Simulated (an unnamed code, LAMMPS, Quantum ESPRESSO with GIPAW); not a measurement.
# NMR parameters of a model of aluminoborate glass, Al6B6Li6O21, part 3 of 3

LAMMPS, the unnamed code and Quantum ESPRESSO with GIPAW; PBEsol.

So far. Step 3 (Field gradients): The largest coupling is 14.2 MHz, on Al5 (Al[4]).

## 5. Magnetic response

Level of this step: DFT, PBEsol, plane-wave PAW (pslibrary 1.0.0 recipes), scalar-relativistic, GIPAW shieldings (Quantum ESPRESSO with GIPAW).

A weak, long-wave magnetic field induces currents, and the field that they make at each nucleus is its shielding.

The input, nmr.in:

```
&inputgipaw
  job = 'nmr'
  prefix = 'x'
  tmp_dir = './tmp/'
  restart_mode = 'from_scratch'
  verbosity = 'low'
  q_gipaw = 0.01
  spline_ps = .true.
  conv_threshold = 1.0d-12
  use_nmr_macroscopic_shape = .true.
  pawproj(1) = .true.
  pawproj(2) = .true.
  pawproj(3) = .true.
  pawproj(4) = .true.
/
```

The run is started by

```
> mpirun -np 4 gipaw.x -in nmr.in > nmr.out
```

The log of the run:

```text
[banner, memory and clock lines left out]
[a note of our patched build left out]

     Parallelizing q-star over 1 images

     IMPORTANT: XC functional enforced from input :
     Exchange-correlation= PBESOL
                           (   1   4  10   8   0   0   0)
     Any further DFT definition will be discarded
     Please, verify this is what you really want

     Check: negative core charge=   -0.000003

     negative rho (up, down):  8.498E-05 0.000E+00
[...]
alpha_pv=     85.6910 eV

     spline_ps is .false., expect some extrapolation errors

     q-space interpolation up to    60.00 Rydberg

     GIPAW job: nmr
     NMR macroscopic correction: yes
             0.6667          0.0000          0.0000
             0.0000          0.6667          0.0000
             0.0000          0.0000          0.6667
[...]
Computing the magnetic susceptibility     isolve=0    ethr=  0.1000E-11
     Starting from scratch
     k-point #    1 of     1      pool #  1

     End of magnetic susceptibility calculation

     f-sum rule (1st term):
          -162.6569          0.1814          0.1666
             0.1846       -162.7289          0.1106
             0.1786          0.1091       -162.7207

     f-sum rule (2nd term):
            -3.2683          0.0086         -0.0232
             0.0091         -3.3032          0.0020
            -0.0232          0.0031         -3.2776

     f-sum rule (should be  -166.0008):
          -165.9252          0.1900          0.1434
             0.1937       -166.0321          0.1126
             0.1554          0.1123       -165.9983

[... susceptibilities left out ...]
     Contributions to the NMR chemical shifts: -------------------------------

     Macroscopic shape contribution in ppm:                    7.96
             8.1683         -0.0372          0.0003
            -0.0761          7.6913         -0.0598
             0.0233         -0.0556          8.0133

     Core contribution in ppm:

     Atom  1  Al  pos: (  0.677802  0.914442  0.446344)  core sigma:         765.91
     Atom  2  Al  pos: (  0.788626  0.584089  0.230636)  core sigma:         765.91
     Atom  3  Al  pos: (  0.231853  0.596235  0.973418)  core sigma:         765.91
     Atom  4  Al  pos: (  0.337583  0.734623  0.638736)  core sigma:         765.91
     Atom  5  Al  pos: (  0.126601  0.207304  0.859314)  core sigma:         765.91
     Atom  6  Al  pos: (  0.986911  0.153018  0.317371)  core sigma:         765.91
     Atom  7  B   pos: (  0.101499  0.809688  0.196676)  core sigma:         164.77
     Atom  8  B   pos: (  0.306266  0.417155  0.349436)  core sigma:         164.77
     Atom  9  B   pos: (  0.541809  0.191864  0.806408)  core sigma:         164.77
     Atom 10  B   pos: (  0.790563  0.241816  0.022783)  core sigma:         164.77
     Atom 11  B   pos: (  0.977972  0.893955  0.682136)  core sigma:         164.77
     Atom 12  B   pos: (  0.647301  0.310720  0.474581)  core sigma:         164.77
     Atom 13  Li  pos: (  0.057116  0.495568  0.581215)  core sigma:           0.00
     Atom 14  Li  pos: (  0.680852  0.569308  0.723495)  core sigma:           0.00
     Atom 15  Li  pos: (  0.313624  0.126391  0.522994)  core sigma:           0.00
     Atom 16  Li  pos: (  0.499206  0.289217  0.133702)  core sigma:           0.00
     Atom 17  Li  pos: (  0.409642  0.730742  0.290501)  core sigma:           0.00
     Atom 18  Li  pos: (  0.520336  0.857560  1.000441)  core sigma:           0.00
     Atom 19  O   pos: (  0.008752  0.078918  0.695902)  core sigma:         270.50
     Atom 20  O   pos: (  0.299108  0.578728  0.462625)  core sigma:         270.50
     Atom 21  O   pos: (  0.443812  0.654462  0.837596)  core sigma:         270.50
     Atom 22  O   pos: (  0.322632  0.459234  0.155504)  core sigma:         270.50
     Atom 23  O   pos: (  0.361751  0.151598  0.822489)  core sigma:         270.50
[...]
Atom 15  Li  pos: (  0.313624  0.126391  0.522994)  Total sigma:          87.48
[...]
Li     15    anisotropy:      9.58    eta:    0.3809
[...]
Atom 16  Li  pos: (  0.499206  0.289217  0.133702)  Total sigma:          86.55
[...]
Li     16    anisotropy:      8.37    eta:    0.9656
[...]
Atom 17  Li  pos: (  0.409642  0.730742  0.290501)  Total sigma:          86.81
[...]
Li     17    anisotropy:     -8.75    eta:    0.5981
[...]
Atom 18  Li  pos: (  0.520336  0.857560  1.000441)  Total sigma:          88.62
[...]
Li     18    anisotropy:      6.53    eta:    0.9192
[...]
Atom 19  O   pos: (  0.008752  0.078918  0.695902)  Total sigma:         165.01
[...]
O      19    anisotropy:   -117.42    eta:    0.9396
[...]
Atom 20  O   pos: (  0.299108  0.578728  0.462625)  Total sigma:         211.48
[...]
O      20    anisotropy:     39.49    eta:    0.3676
[...]
Atom 21  O   pos: (  0.443812  0.654462  0.837596)  Total sigma:         197.88
[...]
O      21    anisotropy:    -31.08    eta:    0.7236
[...]
Atom 22  O   pos: (  0.322632  0.459234  0.155504)  Total sigma:         183.31
[...]
O      22    anisotropy:    -40.73    eta:    0.2416
[...]
Atom 23  O   pos: (  0.361751  0.151598  0.822489)  Total sigma:         159.44
[...]
O      23    anisotropy:   -138.07    eta:    0.8454
[...]
Atom 24  O   pos: (  0.631947  0.291046  0.677645)  Total sigma:         140.84
[...]
O      24    anisotropy:   -103.78    eta:    0.7062
[...]
Atom 25  O   pos: (  0.004672  0.654377  0.147041)  Total sigma:         161.17
[...]
O      25    anisotropy:    -92.82    eta:    0.7245
[...]
Atom 26  O   pos: (  0.116545  0.775065  0.726896)  Total sigma:         158.32
[...]
O      26    anisotropy:   -122.21    eta:    0.2693
[...]
Atom 27  O   pos: (  0.145009  0.303985  0.400240)  Total sigma:         219.13
[...]
O      27    anisotropy:     28.73    eta:    0.3206
[...]
Atom 28  O   pos: (  0.757393  0.473724  0.444868)  Total sigma:         195.18
[...]
O      28    anisotropy:    -52.42    eta:    0.1105
[...]
Atom 29  O   pos: (  0.966114  0.175099  0.063275)  Total sigma:         176.23
[...]
O      29    anisotropy:    118.73    eta:    0.9815
[...]
Atom 30  O   pos: (  0.470372  0.294276  0.388484)  Total sigma:         187.33
[...]
O      30    anisotropy:    -40.72    eta:    0.3777
[...]
Atom 31  O   pos: (  0.654410  0.125374  0.952979)  Total sigma:         143.33
[...]
O      31    anisotropy:     89.46    eta:    0.5701
[...]
Atom 32  O   pos: (  0.657497  0.784506  0.238890)  Total sigma:         230.21
[...]
O      32    anisotropy:     47.04    eta:    0.6772
[...]
Atom 33  O   pos: (  0.110862  0.438178  0.831694)  Total sigma:         195.81
[...]
O      33    anisotropy:     50.96    eta:    0.7494
[...]
Atom 34  O   pos: (  0.732739  0.410813  0.068598)  Total sigma:         144.69
[...]
O      34    anisotropy:    141.75    eta:    0.9591
[...]
Atom 35  O   pos: (  0.809932  0.824505  0.629330)  Total sigma:         178.93
[...]
O      35    anisotropy:   -105.14    eta:    0.5119
[...]
Atom 36  O   pos: (  0.259570  0.827526  0.097317)  Total sigma:         147.71
[...]
O      36    anisotropy:   -123.71    eta:    0.6093
[...]
Atom 37  O   pos: (  0.047521  0.923767  0.333289)  Total sigma:         173.80
[...]
O      37    anisotropy:    113.01    eta:    0.9485
[...]
Atom 38  O   pos: (  0.450561  0.909816  0.520939)  Total sigma:         216.42
[...]
O      38    anisotropy:     37.17    eta:    0.8410
[...]
Atom 39  O   pos: (  0.755110  0.144297  0.395639)  Total sigma:         179.56
[...]
O      39    anisotropy:     58.59    eta:    0.3561
[...]
```

This build of gipaw.x prints that it isn't audited and that its numbers are no references by themselves.

The f-sum rule, a check on cutoff and mesh, is missed by at most 0.076 electrons on its diagonal, or 0.002 an atom. Its off-diagonal terms don't vanish on a single k-point.

## 6. Sites, surroundings and shifts

A spectrum shows classes of sites and no single atoms, so each atom is labelled by its neighbours.

The shape term of the log (7.96 ppm) is taken off the shieldings. Neighbours count within bond cut-offs, each next neighbour once, also across a shared edge; Qn counts bridges to any network cation, and angles are those at anions between two network cations; modifiers count anions within a fixed reach (Li 2.6, Na and Ca 3.0, Sr 3.2, Ba 3.4, K 3.45 Å to O), and bonds to H stay out of an anion's mean; (×n) marks like atoms. Qn is a tetrahedron with n bridging anions; a number in brackets is a coordination number. C_Q is for 27Al, 11B, 7Li and 17O.

```csv
atom,surroundings,further,mean bond (Å),bridge angle (°),σ_iso (ppm),span (ppm),C_Q (MHz),η_Q
Al1,Al[4],"next 3 Al, 2 B (an anion bridges three)",1.783,122,478.5,18.4,4.88,0.85
Al2,Al[4],"next 2 Al, 3 B (an anion bridges three)",1.770,126,478.7,48.0,11.15,0.11
Al3,Al[5],"next 3 Al, 2 B (an anion bridges three) (a shared edge)",1.906,115,517.6,50.7,-10.20,0.95
Al4,Al[4],"next 2 Al, 2 B",1.751,131,476.0,52.7,-6.90,0.83
Al5,Al[4],"next 2 Al, 3 B (an anion bridges three)",1.787,136,493.0,95.5,-14.18,0.85
Al6,Al[4],"next 2 Al, 4 B (an anion bridges three)",1.776,136,490.1,88.4,-12.13,0.95
B7,B[3],next 3 Al (an anion bridges three) (a shared edge),1.372,111,67.6,16.3,2.50,0.11
B8,B[4],"next 3 Al, 1 B",1.478,147,87.4,8.8,-0.47,0.90
B9,B[3],"next 1 Al, 2 B",1.383,138,72.5,36.3,2.43,0.38
B10,B[3],"next 3 Al, 1 B (an anion bridges three)",1.386,128,67.1,21.5,2.69,0.20
B11,B[3],next 3 Al,1.377,130,68.7,9.2,2.70,0.05
B12,B[4],"next 3 Al, 2 B (an anion bridges three)",1.488,134,86.4,15.9,-0.78,0.81
Li13,Li[5],-,2.153,-,80.44,7.2,0.185,0.08
Li14,Li[4],-,2.134,-,81.28,7.9,-0.265,0.52
Li15,Li[5],-,2.126,-,79.52,10.8,0.230,0.81
Li16,Li[4],-,1.942,-,78.59,10.8,-0.159,0.84
Li17,Li[5],-,2.027,-,78.85,10.2,0.153,0.94
Li18,Li[4],-,2.081,-,80.66,8.7,0.209,0.28
O19,bridging Al-O-B,near 1 Li,1.560,131,157.1,-,4.39,0.96
O20,bridging Al-O-B,near 2 Li,1.592,162,203.5,-,-5.05,0.14
O21,bridging Al-O-Al,near 2 Li,1.819,99,189.9,-,2.09,0.80
O22,bridging Al-O-B,near 2 Li,1.624,144,175.4,-,-5.05,0.29
O23,bridging Al-O-B,near 1 Li,1.570,154,151.5,-,-5.01,0.70
O24,bridging B-O-B,near 1 Li,1.427,141,132.9,-,-6.38,0.90
O25,O on 3 (AlAlB),-,1.763,-,153.2,-,-3.28,0.43
O26,bridging Al-O-B,near 1 Li,1.569,134,150.4,-,4.76,0.79
O27,bridging Al-O-B,near 2 Li,1.598,144,211.2,-,-4.77,0.04
O28,bridging Al-O-B,near 2 Li,1.615,125,187.2,-,-4.71,0.33
O29,O on 3 (AlAlB),-,1.729,-,168.3,-,6.43,0.29
O30,bridging B-O-B,near 2 Li,1.484,137,179.4,-,-6.37,0.33
O31,bridging B-O-B,near 2 Li,1.420,118,135.4,-,-5.25,0.58
O32,bridging Al-O-Al,near 2 Li,1.773,115,222.3,-,2.69,0.68
O33,bridging Al-O-Al,near 1 Li,1.745,123,187.9,-,-2.53,0.72
O34,bridging Al-O-B,near 1 Li,1.565,138,136.7,-,4.36,0.96
O35,bridging Al-O-B,near 1 Li,1.580,124,171.0,-,4.13,1.00
O36,bridging Al-O-B,near 2 Li,1.650,94,139.8,-,-2.70,0.48
O37,bridging Al-O-B,-,1.548,128,165.8,-,-4.11,0.80
O38,bridging Al-O-Al,near 2 Li,1.749,128,208.5,-,-2.34,0.59
O39,O on 3 (AlAlB),-,1.720,-,171.6,-,4.54,0.65
```

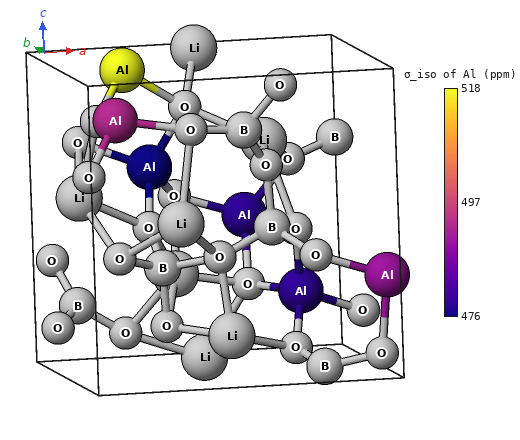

The Al atoms coloured by σ_iso. Some periodic images of atoms are drawn too.

Gathered by surroundings (P_Q = |C_Q| (1 + η²/3)^½):

```csv
nucleus,surroundings,atoms,scale,mean (ppm),range (ppm),mean P_Q (MHz)
27Al,Al[4],5,σ_iso,483.3,476.0 to 493.0,10.78
27Al,Al[5],1,σ_iso,517.6,-,11.63
11B,B[3],4,σ_iso,69.0,67.1 to 72.5,2.60
11B,B[4],2,σ_iso,86.9,86.4 to 87.4,0.70
7Li,Li[5],3,σ_iso,79.60,78.85 to 80.44,0.205
7Li,Li[4],3,σ_iso,80.18,78.59 to 81.28,0.222
17O,bridging B-O-B,3,σ_iso,149.2,132.9 to 179.4,6.41
17O,O on 3 (AlAlB),3,σ_iso,164.4,153.2 to 171.6,4.92
17O,bridging Al-O-B,11,σ_iso,168.1,136.7 to 211.2,4.77
17O,bridging Al-O-Al,4,σ_iso,202.1,187.9 to 222.3,2.60
```

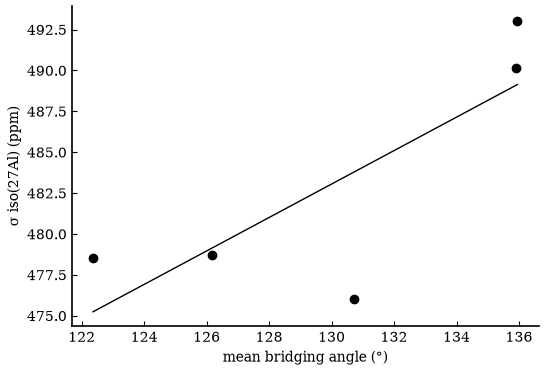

σ_iso of the Al[4] sites against their mean bridging angle, with a straight-line fit.

## 7. What came out

| Property | Result |
| --- | --- |
| non-bridging anions per network cation | 0.00 |
| share of four-coordinate boron | 2 of 6 |
| 27Al, Al with 4 neighbours | 5 atoms, mean σ_iso 483.3 ppm, mean P_Q 10.78 MHz |
| 27Al, Al with 5 neighbours | 1 atom, mean σ_iso 517.6 ppm, mean P_Q 11.63 MHz |
| 11B, B with 3 neighbours | 4 atoms, mean σ_iso 69.0 ppm, mean P_Q 2.60 MHz |
| 11B, B with 4 neighbours | 2 atoms, mean σ_iso 86.9 ppm, mean P_Q 0.70 MHz |
| 7Li, Li with 5 neighbours | 3 atoms, mean σ_iso 79.60 ppm, mean P_Q 0.20 MHz |
| 7Li, Li with 4 neighbours | 3 atoms, mean σ_iso 80.18 ppm, mean P_Q 0.22 MHz |
| 17O, bridging B-O-B | 3 atoms, mean σ_iso 149.2 ppm, mean P_Q 6.41 MHz |
| 17O, O on 3 (AlAlB) | 3 atoms, mean σ_iso 164.4 ppm, mean P_Q 4.92 MHz |
| 17O, bridging Al-O-B | 11 atoms, mean σ_iso 168.1 ppm, mean P_Q 4.77 MHz |
| 17O, bridging Al-O-Al | 4 atoms, mean σ_iso 202.1 ppm, mean P_Q 2.60 MHz |

In words: The 39 atoms fall into 10 classes of surroundings; 27Al covers σ_iso 476.0 to 517.6 ppm over Al[4] and Al[5]. Higher coordination shields Al: the mean shift (read from the shieldings) drops by 34 ppm for each further neighbour, judged on single atoms in some classes. Higher coordination shields B: the mean shift (read from the shieldings) drops by 18 ppm for each further neighbour. Planar BO3 has the far larger coupling (P_Q 2.6 against 0.7 MHz), which broadens its line and pulls it towards the narrow BO4 line, the more so the weaker the magnet. The 7Li shift (read from the shieldings) falls as the mean bond lengthens (correlation -0.78 over 6 atoms). Over the 5 sites of class Al[4], σ_iso rises with the mean bridging angle, by 1.0 ppm for each degree (correlation +0.79; few points, so a rough guide). The cell shrank by 6.4 % in volume. The shares of structural units belong to this one small cell, cooled at 10 K/ps, and are not those of a real glass; strain and the lack of motion tend to raise C_Q of tetrahedral and modifier sites. The cell's shape was held, which leaves principal stresses that differ by up to 5.6 GPa. In tests on four oxide crystals this set-up gave field gradients 4 to 9 % above those of a second PAW code at oxygen, and 6 % below at Al in corundum. The response used a single k-point, (¼, ¼, ¼). In tests on three oxide cells of about 25 atoms that left errors of 1 to 3.5 ppm on Si and Al, under 1 ppm on B, Li and H and 5 to 12 ppm on O (r.m.s., against a shifted 2×2×2 mesh); other nuclei were not tested. Spans missed by up to 10 ppm on Si and Al and by tens of ppm on O, so none are given for anions.

[Banner, clock, file and message-heading lines were taken out of the pw.x and gipaw.x logs.]

[Logs are printed without paths, hosts, clocks, repeated set-up lines and the standing remarks that a program may print on its own settings, such as how far it seeks lower states.]

[Hosts, paths, dates, database ids (printed as entryN), source tags and the programs' standing remarks are cut or masked in the printed files.]

[Where a shifted k mesh is named, it is that of the shielding runs; field gradients and relaxations by the unnamed code can have run on the unshifted mesh.]

[This study's Quantum ESPRESSO runs used a patched development version (8.0dev).]
